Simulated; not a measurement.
System: Rb$_{2}$SnF$_{4}$.

```
Rb Sn F
1.0
     4.26702   -0.11483    0.18615
     0.10372   -6.40014    0.60078
     2.01059   -2.59235   -6.13694
Rb Sn F
2 1 4
Direct
  0.60968 0.51483 0.95179
  0.79237 0.27328 0.51321
  0.12192 0.97974 0.02536
  0.97365 0.63107 0.18220
  0.72717 0.10707 0.19793
  0.89360 0.92259 0.81447
  0.18213 0.32101 0.77769
```

Space group P1; a cell that goes back to a database of computed crystals (as listed there, or changed since), not necessarily the ambient phase; started from the Al2ZnS4-82 prototype, which need not be the ambient phase; changed on purpose from its base cell (shaken).

Computed with an electronic-structure code, DFT, PBEsol, plane waves, PAW.

What will maps of the valence pseudo-density and electron localisation function show?

Sn–F (2.08 Å): the density is about 0.58 e/Å³ at the midpoint; the ELF peaks at about 0.80 in the valence shell of F, 0.6 Å from its nucleus, and drops to about 0.15 between the two atoms; no shared electron pair shows on this line.

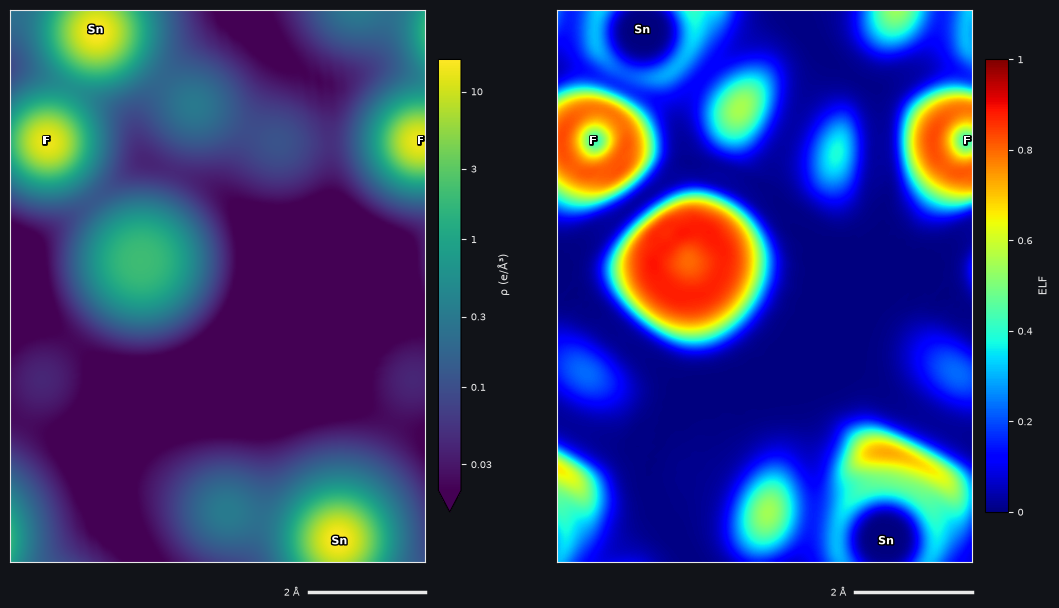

Computed valence pseudo-density and electron localisation function on the (101̄) plane of the conventional cell, in this order. Atoms just off the plane (Rb, 0.6 Å away) can leave unmarked features too.

In a PAW calculation such maps are meaningful between the atoms, not at the nuclei.

Timing: the PBEsol relaxation behind this (7 atoms in its input) took 7 min on 4 threads of Intel Xeon at 2.5 GHz (Skylake/Cascade Lake), with a peak memory of 0.74 GiB. Launch command: `dft run input.yaml --threads 4 --pin off --max-ram 4608MiB --backend cpu --events-out ev --progress --plain --runs-dir out`. The host was shared, so the time is rough. The program was a development build.
